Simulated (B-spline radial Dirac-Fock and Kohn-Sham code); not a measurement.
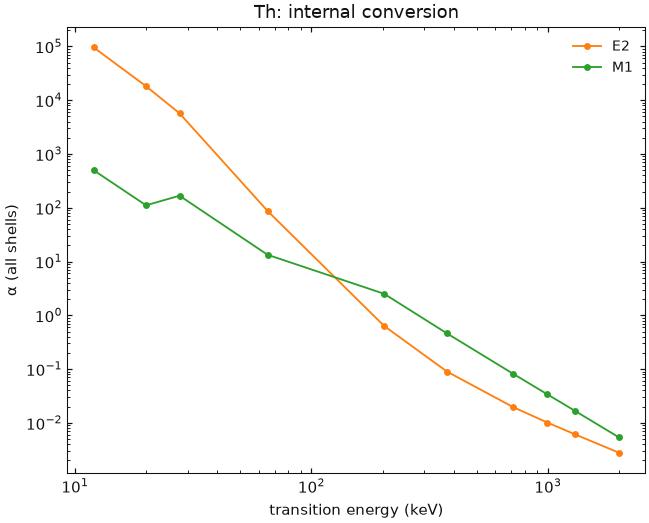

Fig. 1. Total internal conversion coefficients against transition energy, at the marked points and joined by straight lines (also across edges). The total sums all shells and leaves out internal pair formation. Species: thorium (Z = 90). Method: a Dirac–Hartree–Slater potential of the neutral atom, no hole, surface-current nucleus (computed with a radial B-spline solver).

Describe what the figure shows.

E2 goes from 95900 at 12.0 keV to 0.00278 at 2000 keV; M1 goes from 499 at 12.0 keV to 0.00537 at 2000 keV.
